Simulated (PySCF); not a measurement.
```xyz
23

C    -1.5688    1.3845   -0.3139
C    -1.0733    0.1406    0.4069
C    -1.9096   -1.1188    0.1114
C    -0.8457   -2.1515   -0.3236
N     0.4233   -1.6300    0.1511
N     0.2703   -0.2272   -0.0616
C     1.3343    0.5288    0.5041
C     2.6860    0.4015   -0.1287
C     1.8981    1.6616   -0.3024
H    -2.5927    1.6033   -0.0196
H    -0.9432    2.2377   -0.0648
H    -1.5313    1.2257   -1.3882
H    -1.0611    0.3376    1.4972
H    -2.4469   -1.4512    0.9996
H    -2.6329   -0.9388   -0.6811
H    -1.0250   -3.1515    0.0684
H    -0.7882   -2.1971   -1.4135
H     0.5110   -1.8225    1.1601
H     1.2995    0.6520    1.5930
H     2.7636   -0.2637   -0.9727
H     3.5534    0.4113    0.5131
H     1.4580    1.8425   -1.2695
H     2.2165    2.5525    0.2175
```

Geometry: GFN2-xTB.

Theory: PBE0/pcSseg-1, SCF density, gas phase, non-relativistic (PySCF 2.14.0).

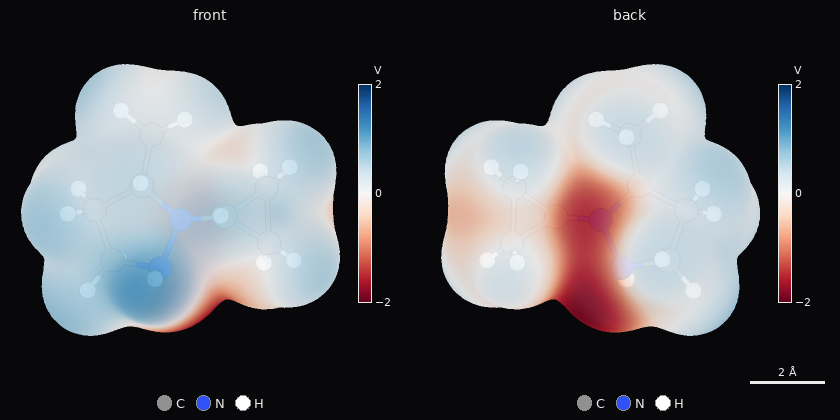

C7H14N2. The molecular electrostatic potential painted on the density surface at 0.002 e/bohr³, seen from the front and from behind; red is negative and blue positive.

Q: Where is the surface potential most negative and most positive?

A: The most negative region (about −1.9 V) lies over N5, the most positive (about +1.1 V) over H18. N5 is a likely acceptor of a hydrogen bond.

Timing: the PBE0/pcSseg-1 NMR shielding run behind this (23 atoms in its input) took 49 s (wall time) on one thread of AMD EPYC 7B13, with a peak memory of 1 GiB. The host was shared with other jobs, which can slow a run.
